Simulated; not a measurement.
# From PBE to G0W0: SnSe2/SnSe2/SnSe2 (1T multilayer), part 2 of 3

How far does one-shot GW move the PBE gap of SnSe2/SnSe2/SnSe2 (1T multilayer)?

PBE, then G0W0 on it, plane waves, PAW. Known limits of the many-body steps: finite bands, screening cutoff and k mesh; no spin-orbit coupling in G0W0; screening cutoff under 40 eV in some runs.

So far. Step 2 (Relaxation): The program's warnings for this run: band table not solved further.

### 3. Bands along the symmetry lines

Levels along a band path and on the mesh show where this functional puts the band edges.

This step: DFT, PBE, plane waves, PAW; PAW set soft_1.

The cell differs from the one that the last finished run ended in (c 58.600 → 53.500 Å).

File input.yaml:

```yaml
crystal:
  lattice:
    - [3.839242857, 0.0, 0.0]
    - [-1.9196214285, 3.3248818455, 0.0]
    - [0.0, 0.0, 53.5]
  atoms:
    - { symbol: Sn, position: [0.0, 0.0, 0.3879636365] }
    - { symbol: Se, position: [0.3333333333, 0.6666666667, 0.4177533485] }
    - { symbol: Se, position: [0.6666666667, 0.3333333333, 0.3581780851] }
    - { symbol: Sn, position: [0.0, 0.0, 0.5] }
    - { symbol: Se, position: [0.3333333333, 0.6666666667, 0.5297559054] }
    - { symbol: Se, position: [0.6666666667, 0.3333333333, 0.4702440946] }
    - { symbol: Sn, position: [0.0, 0.0, 0.6120363635] }
    - { symbol: Se, position: [0.3333333333, 0.6666666667, 0.6418219149] }
    - { symbol: Se, position: [0.6666666667, 0.3333333333, 0.5822466515] }
  periodic: [true, true, false]
kpoints:
  mp_grid: { grid: [6, 6, 1] }
  band_path:
    path:
      - [0, 0, 0]
      - [0.5, 0, 0]
      - [0.3333333333333, 0.3333333333333, 0]
      - [0, 0, 0]
    npoints: 10
hamiltonian:
  xc: pbe
  pseudopotentials: { kind: paw, paw: { folder: soft_1 } }
scf:
  occupations: { method: fermi_dirac, width: 0.02 }
  n_extra_bands: 7
output:
  eigenvalues: true
  forces: true
  stress: true
  write_density: true
  write_potential: true
  elf: true
  volumetric_format: npy
```

On the command line:

```console
$ dft run input.yaml --threads 3 --pin off --max-ram 92160MiB --backend cuda --events-out ev --progress --plain --runs-dir out --devices 1 --max-vram 13GiB
```

Numbers of over 12 decimals in the logs are rounded to 6 here.

Log:

```text
[...]
GPUs: using 1 of 1 available (devices: 1).
[...]
GPU FFT provider: cuFFT
GPU libraries: cuBLAS 13.8.2, cuFFT 12.4.0, cuSOLVER 12.3.4
Crystal: 9 atoms, lattice volume = 682.929 Å³
Basis set: ecut = 420 eV, 13307 PW (Γ), exchange–correlation on 54×54×720 points (8 copies of the dense FFT grid, shifted against one another)
Bands: 76, of which v1, the nominal top of the filled ones, is band 69 counted from 1 (68 counted from 0)
Symmetry: 12 space group operations
[...]
k-points: 7 of 36
[...]
GPU buffer pool allocated for 262440 grid points (all kernels)
[...]
SCF iter  10: F=-50890.301536 eV  HF=-50890.301536 eV  |F-HF|=4.58e-8  |Δ(HF+E_count)|=   2.04e-7  Δρ=2.22e-6  dr2=3.05e-8  ethr=7.25e-11  ⟨swp⟩=23.9  Hψ=6080  notcnv=0
SCF 1 converged in 10 iterations: F = -50890.301536 eV  dr2 = 3.05e-8
[...]
NSCF: frozen V_eff on 31 k-points
SCF converged after 10 iterations
Free energy (F): -50890.301536 eV
[...]
Internal energy: -50890.301536 eV  (E = F + TS)
E sigma→0 (E₀):  -50890.301536 eV
Fermi energy:    -5.579003 eV
[...]
--- Forces (eV/Å), atoms counted from 1 ---
  atom   1  Sn    -0.00000000     0.00000000    -0.06768813
  atom   2  Se    -0.00000000     0.00000000    -0.02583247
  atom   3  Se     0.00000000    -0.00000000    -0.09690704
  atom   4  Sn     0.00000000     0.00000000     0.00000000
  atom   5  Se    -0.00000000     0.00000000    -0.00750867
  atom   6  Se     0.00000000    -0.00000000     0.00750867
  atom   7  Sn     0.00000000    -0.00000000     0.06768813
  atom   8  Se     0.00000000     0.00000000     0.09690704
  atom   9  Se     0.00000000    -0.00000000     0.02583247
  max |Σ_I F_I| component: 1.39e-17 eV/Å
--- 2D stress c σ (N/m, compression-positive) ---
        3.849076       0.000000       0.000000
        0.000000       3.849076       0.000000
        0.000000       0.000000       0.000000
  P = ½ c Tr σ = 3.8491 N/m
--- Band table (eV; the first three rows and the last of 7) ---
  k-point 0: bands = [... 65 lower, -6.1022, -6.1022, -6.0415, -6.0415, -4.8006, -4.1708, -3.5981, -2.9387, ... 3 higher]
  k-point 1: bands = [... 65 lower, -6.2106, -6.0396, -6.0070, -5.9279, -4.0158, -3.7966, -3.5913, -2.2522, ... 3 higher]
  k-point 2: bands = [... 65 lower, -6.4763, -6.3351, -6.2464, -6.0734, -4.9679, -4.6279, -4.4040, -1.9795, ... 3 higher]
  k-point 6: bands = [... 65 lower, -6.8673, -6.8673, -6.3429, -6.3429, -4.7623, -4.2439, -3.7311, -1.3038, ... 3 higher]
```

Wall time 10 s (1 × NVIDIA H100 80GB HBM3 (shared by 6 runs) with 3 threads of AMD EPYC 7R13 (Zen 3), shared host); peak memory 1.3 GiB; 10 s of CPU time.

Numbers from this step:

- filled bands: 69
- gap: 0.6446 eV
- valence top at: k = (0.100, 0.100, 0.000)
- conduction bottom at: M
- least direct gap: 0.9270 eV
- cell height: 53.50 Å
- thickness between outer atoms: 15.17 Å
- ionisation potential (top face): 5.888 eV
- electron affinity (top face): 5.243 eV

Over mesh and path the gap is 0.645 eV, from k = (0.100, 0.100, 0.000) to k = (0.500, 0.000, 0.000). The least direct gap found is 0.927 eV, at k = (0.450, 0.000, 0.000).

Electronic bands along the path, in eV, zero at the top of the highest nominally filled band:

| point | band 66 | band 67 | band 68 | band 69 | band 70 | band 71 | band 72 | band 73 |
| --- | --- | --- | --- | --- | --- | --- | --- | --- |
| Γ | -0.21 | -0.21 | -0.15 | -0.15 | 1.09 | 1.72 | 2.29 | 2.95 |
| M | -0.80 | -0.73 | -0.48 | -0.29 | 0.64 | 0.70 | 1.08 | 3.75 |
| K | -0.98 | -0.98 | -0.46 | -0.46 | 1.13 | 1.64 | 2.16 | 4.58 |
| Γ | -0.21 | -0.21 | -0.15 | -0.15 | 1.09 | 1.72 | 2.29 | 2.95 |

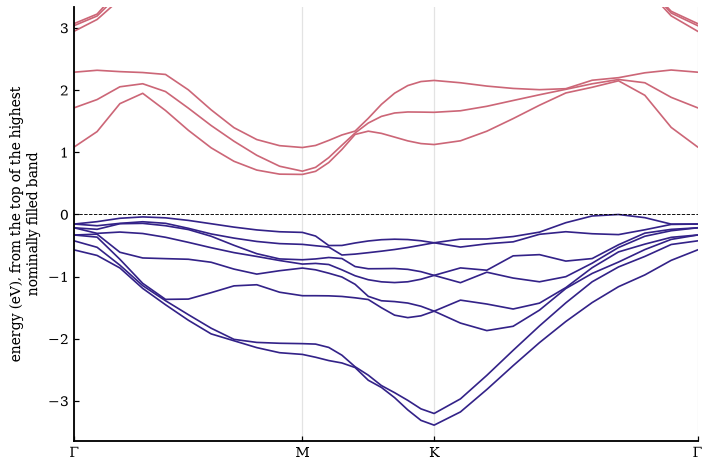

Electronic bands along the path; lines of filled and empty bands in two colours.

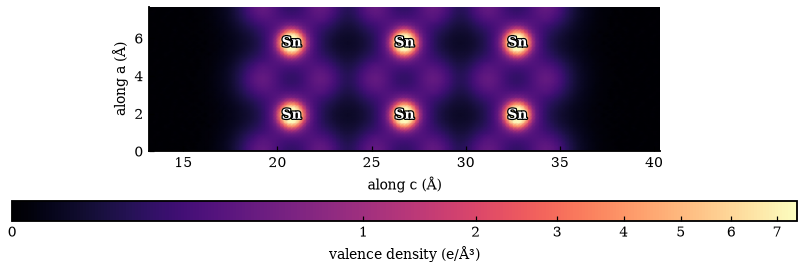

Valence density in the ca plane at fractional y = 0.000, with atoms of Sn within 0.2 Å of it. It is the smooth field of the valence electrons, not physical close to the nuclei. The map starts off the cell's origin, so that atoms lie inside it. The colour scale is stretched toward low values. The far vacuum is left out of the map.

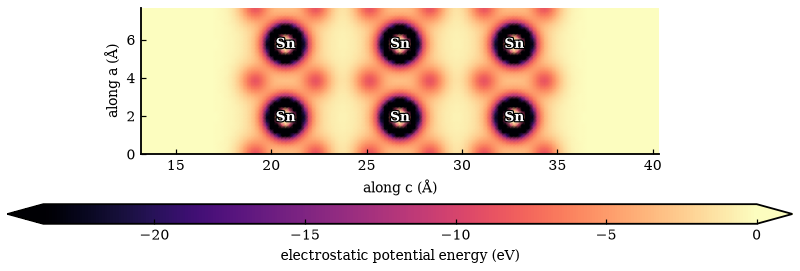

Electrostatic potential energy in the ca plane at fractional y = 0.000, with atoms of Sn within 0.2 Å of it. With pseudopotentials it is smooth inside the atoms' cores, unlike the true potential. The map starts off the cell's origin, so that atoms lie inside it. The far vacuum is left out of the map.

### 4. The quasiparticle correction

G0W0 replaces the xc potential by a self-energy built once from the orbitals of the start. Levels are corrected in the window of bands that the input names, at points of the mesh.

This step: G0W0 on PBE, plane waves, PAW; PAW set soft_1.

input.yaml, the sections that differ from step 3:

```yaml
kpoints:
  mp_grid: { grid: [6, 6, 1] }
scf:
  occupations: { method: fixed }
  convergence: { dr2_threshold: 1.0e-10 }
gw:
  n_empty_bands: 908
  ecut_chi: 70.0
  qp_bands: [v3, c3]
  qp_kpoints: band_edges
  screening: { model: contour_deformation }
# crystal, hamiltonian: as in step 3
# output: removed
```

Log:

```text
GPUs: using 1 of 1 available (devices: 1).
[...]
GPU FFT provider: cuFFT
GPU libraries: cuBLAS 13.8.2, cuFFT 12.4.0, cuSOLVER 12.3.4
Crystal: 9 atoms, lattice volume = 682.929 Å³
Basis set: ecut = 420 eV, 13307 PW (Γ)
Bands: 83, of which v1, the nominal top of the filled ones, is band 69 counted from 1 (68 counted from 0)
Symmetry: 12 space group operations
[...]
k-points: 7 of 36
[...]
GPU buffer pool allocated for 262440 grid points (all kernels)
[...]
SCF iter  13: F=-50890.301561 eV  HF=-50890.301561 eV  |F-HF|=1.27e-9  |Δ(HF+E_count)|=  7.35e-10  Δρ=5.53e-8  dr2=7.03e-11  ethr=1.00e-12  ⟨swp⟩=22.6  Hψ=3842  notcnv=0
SCF 1 converged in 13 iterations: F = -50890.301561 eV  dr2 = 7.03e-11
[...]
the band table was solved once the SCF had ended and its energy, with any forces and stress, was formed, with the checks that follow a solve (2947 applications of the Hamiltonian). They found nothing against the state; the energy, forces and stress were not computed again (output.eigenvalues in the input reference)
[...]
G₀W₀ screening: q 1/7
[... further progress lines ...]
SCF converged after 13 iterations
Free energy (F): -50890.301561 eV
[...]
Internal energy: -50890.301561 eV  (E = F + TS)
E sigma→0 (E₀):  -50890.301561 eV
Fermi energy:    -5.927886 eV
[...]
--- Band table (eV; the first three rows and the last of 7) ---
  k-point 0: bands = [... 65 lower, -6.1021, -6.1021, -6.0415, -6.0415, -4.8005, -4.1707, -3.5981, -2.9386, ... 10 higher]
  k-point 1: bands = [... 65 lower, -6.2105, -6.0395, -6.0069, -5.9279, -4.0158, -3.7966, -3.5913, -2.2521, ... 10 higher]
  k-point 2: bands = [... 65 lower, -6.4762, -6.3350, -6.2463, -6.0733, -4.9679, -4.6278, -4.4039, -1.9794, ... 10 higher]
  k-point 6: bands = [... 65 lower, -6.8673, -6.8673, -6.3428, -6.3428, -4.7622, -4.2438, -3.7310, -1.3037, ... 10 higher]
  ° read free of the cell's end (the report's vacuum.weakly_bound_levels)
--- G₀W₀: contour deformation, 7 samples at zero and on the imaginary axis and 1 off it, 36 q-points, 908 empty bands' worth ---
  eigenvalues of the whole cell's RPA ε∞ on this k-mesh (on a slab, of 1 + 4πα/V) = 1.3007, 5.3938, 5.3938; static W/v taken at q = 0 is 0.314710
  gw.qp_kpoints: band_edges: 7 of 7 stored k-points solved, in 1 pass; an edge of the gap read off the rows below is read off those points alone
    ik  band        ε_KS         Σx   Σc(E_QP)       V_xc       Z   E_QP_lin       E_QP  E_QP is
     0    67     -6.1021   -17.4610     1.6968   -15.4733  0.7105    -6.3965    -6.3930  root
     0    68     -6.0415   -17.4979     1.6615   -15.5573  0.7157    -6.3236    -6.3206  root
     0    69     -6.0415   -17.4979     1.6615   -15.5573  0.7157    -6.3236    -6.3206  root
     0    70     -4.8005   -11.9667    -2.6871   -14.9854  0.7557    -4.4663    -4.4690  root
     0    71     -4.1707   -11.9532    -2.8460   -15.2040  0.7444    -3.7605    -3.7660  root
     0    72     -3.5981   -11.9099    -3.2170   -15.5587  0.7341    -3.1590    -3.1662  root
     1    67     -6.0395   -17.4498     1.7122   -15.4406  0.7119    -6.3400    -6.3365  root
     1    68     -6.0069   -17.2616     1.7494   -15.2231  0.7191    -6.2992    -6.2960  root
     1    69     -5.9279   -17.5281     1.6551   -15.5940  0.7180    -6.2097    -6.2069  root
     1    70     -4.0158   -11.6852    -3.0797   -15.1560  0.7331    -3.6195    -3.6246  root
     1    71     -3.7966   -11.9004    -3.1526   -15.4831  0.7233    -3.3603    -3.3666  root
     1    72     -3.5913   -12.0905    -3.2734   -15.8019  0.7206    -3.1466    -3.1533  root
     2    67     -6.3350   -16.9448     1.8244   -14.8067  0.7109    -6.6536    -6.6487  root
     2    68     -6.2463   -17.3386     1.8103   -15.2115  0.7065    -6.5678    -6.5631  root
     2    69     -6.0733   -17.4610     1.7226   -15.4447  0.7148    -6.3703    -6.3670  root
     2    70     -4.9679   -11.1988    -2.7611   -14.2626  0.7429    -4.6628    -4.6652  root
     2    71     -4.6278   -11.1098    -2.9445   -14.4051  0.7349    -4.2728    -4.2770  root
     2    72     -4.4039   -10.9038    -3.1176   -14.3557  0.7373    -4.0659    -4.0696  root
     3    67     -6.6162   -17.1892     1.9999   -14.8675  0.6951    -6.9425    -6.9381  root
     3    68     -6.3684   -17.3013     1.8657   -15.1116  0.7025    -6.6984    -6.6925  root
     3    69     -6.1759   -17.4300     1.7627   -15.3661  0.7124    -6.4811    -6.4772  root
     3    70     -5.2431   -11.2806    -2.6206   -14.1694  0.7424    -4.9733    -4.9750  root
     3    71     -5.1908   -10.9886    -2.7153   -13.9873  0.7422    -4.9055    -4.9075  root
     3    72     -4.8102   -11.4812    -2.7441   -14.5190  0.7398    -4.5139    -4.5165  root
     4    67     -6.6374   -16.8928     2.0405   -14.4940  0.6979    -7.0029    -6.9957  root
     4    68     -6.1651   -17.2489     1.8161   -15.1199  0.7123    -6.4821    -6.4779  root
     4    69     -6.0198   -17.3331     1.7615   -15.2750  0.7167    -6.3198    -6.3164  root
     4    70     -3.9324   -11.7814    -3.2000   -15.3742  0.7250    -3.5338    -3.5397  root
     4    71     -3.8741   -11.9081    -3.1815   -15.5169  0.7171    -3.4387    -3.4469  root
     4    72     -3.8637   -12.0328    -3.1413   -15.5990  0.7183    -3.4327    -3.4388  root
     5    67     -6.7256   -16.7193     1.9702   -14.4094  0.6921    -7.0716    -7.0653  root
     5    68     -6.3793   -17.0258     1.8417   -14.8729  0.7072    -6.6957    -6.6905  root
     5    69     -6.3270   -17.1821     1.8943   -14.9657  0.7093    -6.6544    -6.6492  root
     5    70     -4.4746   -11.6139    -2.8729   -14.8268  0.7328    -4.1309    -4.1346  root
     5    71     -4.3580   -11.5485    -2.9783   -14.9026  0.7272    -3.9768    -3.9822  root
     5    72     -4.1767   -11.7059    -3.0809   -15.1687  0.7245    -3.7894    -3.7948  root
     6    67     -6.8673   -16.8081     2.1320   -14.3162  0.6845    -7.2343    -7.2272  root
     6    68     -6.3428   -17.1605     1.8798   -14.9643  0.7085    -6.6644    -6.6593  root
     6    69     -6.3428   -17.1605     1.8798   -14.9643  0.7085    -6.6644    -6.6593  root
     6    70     -4.7622   -10.7920    -2.8885   -13.9917  0.7401    -4.4484    -4.4511  root
     6    71     -4.2438   -11.1230    -3.1335   -14.6466  0.7241    -3.8476    -3.8538  root
     6    72     -3.7310   -11.6700    -3.4457   -15.5443  0.7074    -3.2926    -3.3024  root
```

Run time: 63 s. Hardware: 1 × NVIDIA H100 80GB HBM3 (shared by 6 runs) with 3 threads; peak memory 3.9 GiB.

Numbers from this step:

```yaml
bands_summed: 977
plane_waves_in_the_screening_matrix: 955
q_points_in_the_mesh: 36
g0w0_gap_over_the_corrected_points: 1.232 eV
k_of_the_valence_top: 0, 0.1667, 0
k_of_the_conduction_bottom: 0, -0.5, 0
starting_gap_on_the_mesh: 0.6848 eV
z_at_the_valence_top: 0.7180
z_at_the_conduction_bottom: 0.7424
least_direct_g0w0_gap_over_the_corrected_points: 1.502 eV
```

Over all 7 irreducible mesh points the G0W0 gap is 1.232 eV, from k = (0.000, 0.167, 0.000) to k = (0.000, -0.500, 0.000). The PBE gap of this run on the mesh is 0.685 eV. The two states that bound the G0W0 gap lie that far apart at the start, so the correction of the gap is 1.232 − 0.685 = +0.547 eV.

Labels follow the order of the start: v1 is the top filled band, c1 the lowest empty one; levels that stay degenerate share a row, the window can cut a multiplet, doubted levels are not marked in this list, bands outside the window were not corrected, and the list may be a part of the corrected levels. The levels before and after the correction (eV, zero at the valence-band top of each column):

```csv
,conduction bottom,valence top
Kohn-Sham,0.68,0.00
G0W0,1.23,0.00
```

|  | level | occupation | energy (eV) |
| --- | --- | --- | --- |
| Kohn-Sham | (0 0.167 0) v3 | 2 | -0.112 |
| Kohn-Sham | (0 0.167 0) v2 | 2 | -0.079 |
| Kohn-Sham | (0 0.167 0) v1 | 2 | 0.000 |
| Kohn-Sham | (0 0.167 0) c1 | 0 | 1.912 |
| Kohn-Sham | (0 0.167 0) c2 | 0 | 2.131 |
| Kohn-Sham | (0 0.167 0) c3 | 0 | 2.337 |
| Kohn-Sham | (0 -0.5 0) v3 | 2 | -0.688 |
| Kohn-Sham | (0 -0.5 0) v2 | 2 | -0.441 |
| Kohn-Sham | (0 -0.5 0) v1 | 2 | -0.248 |
| Kohn-Sham | (0 -0.5 0) c1 | 0 | 0.685 |
| Kohn-Sham | (0 -0.5 0) c2 | 0 | 0.737 |
| Kohn-Sham | (0 -0.5 0) c3 | 0 | 1.118 |
| G0W0 | (0 0.167 0) v3 | 2 | -0.130 |
| G0W0 | (0 0.167 0) v2 | 2 | -0.089 |
| G0W0 | (0 0.167 0) v1 | 2 | 0.000 |
| G0W0 | (0 0.167 0) c1 | 0 | 2.582 |
| G0W0 | (0 0.167 0) c2 | 0 | 2.840 |
| G0W0 | (0 0.167 0) c3 | 0 | 3.054 |
| G0W0 | (0 -0.5 0) v3 | 2 | -0.731 |
| G0W0 | (0 -0.5 0) v2 | 2 | -0.486 |
| G0W0 | (0 -0.5 0) v1 | 2 | -0.270 |
| G0W0 | (0 -0.5 0) c1 | 0 | 1.232 |
| G0W0 | (0 -0.5 0) c2 | 0 | 1.299 |
| G0W0 | (0 -0.5 0) c3 | 0 | 1.690 |

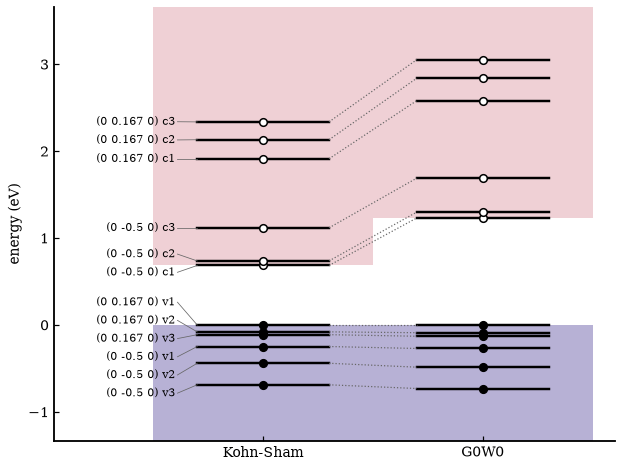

Levels before and after the correction. Shaded: valence and conduction bands. Filled marks are occupied levels, open marks empty ones.

The parts of the quasiparticle energy for the two states that bound the G0W0 gap, in eV on the run's own scale (QP = start + Σx + Σc − Vxc, with Σc at the quasiparticle energy):

```csv
edge,k,band,start,Σx,Σc,Vxc,Z,QP
valence top,"(0.000, 0.167, 0.000)",69,−5.928,−17.528,1.655,−15.594,0.718,−6.207
conduction bottom,"(0.000, -0.500, 0.000)",70,−5.243,−11.281,−2.621,−14.169,0.742,−4.975
```

(Continued in part 3 of 3.)

[Paths, hosts, dates, memory and timing lines, banners, echoed tables and standing remarks are left out of the program output.]

[Logs are printed without paths, hosts, clocks, repeated set-up lines and the standing remarks that a program may print on its own settings, such as how far it seeks lower states.]

[Runs of the session that timed out or met a known fault of the program may be left out.]

[Cells called generated may have been cut or substituted from an entry of the Crystallography Open Database or the Materials Project.]

[Hosts, paths, dates, database ids (printed as entryN), source tags and the programs' standing remarks are cut or masked in the printed files.]
